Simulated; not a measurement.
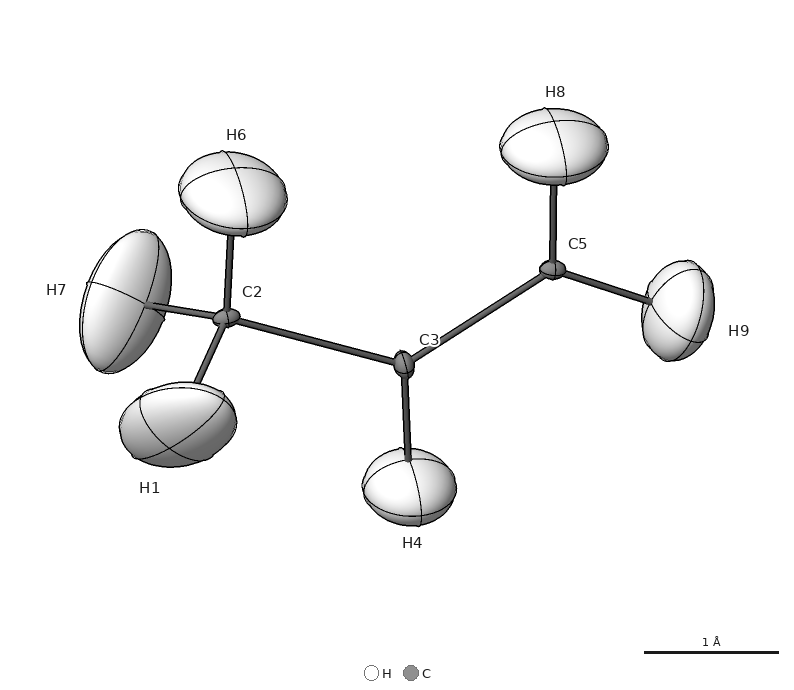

Displacement ellipsoids at the 50 % level, enlarged 2 times, from the internal vibrations of the free molecule (harmonic, no overall translation or rotation; no half-axis is drawn under 0.075 Å). Vibrations computed with RKS PBE0-D4/def2-TZVP. Temperature: 100 K.

Give the displacement parameters, one line for each set of equivalent atoms.

| atom | U_eq (Å²) | rms amplitudes (Å) |
| --- | --- | --- |
| H1, H7 | 0.0175 | 0.074, 0.119, 0.181 |
| C2 | 0.00065 | 0.019, 0.022, 0.034 |
| C3 | 0.0011 | 0.025, 0.036, 0.037 |
| H4 | 0.0119 | 0.078, 0.112, 0.131 |
| C5 | 0.00073 | 0.020, 0.027, 0.032 |
| H6 | 0.0157 | 0.073, 0.129, 0.158 |
| H8 | 0.0135 | 0.072, 0.130, 0.135 |
| H9 | 0.0131 | 0.076, 0.120, 0.139 |

A run of the PBE0-D4/def2-TZVP vibrational analysis behind this (9 atoms in its input) took 38 s (wall time) on 4 threads of Arm Neoverse V1. The host was shared with other jobs. The program was a development build.
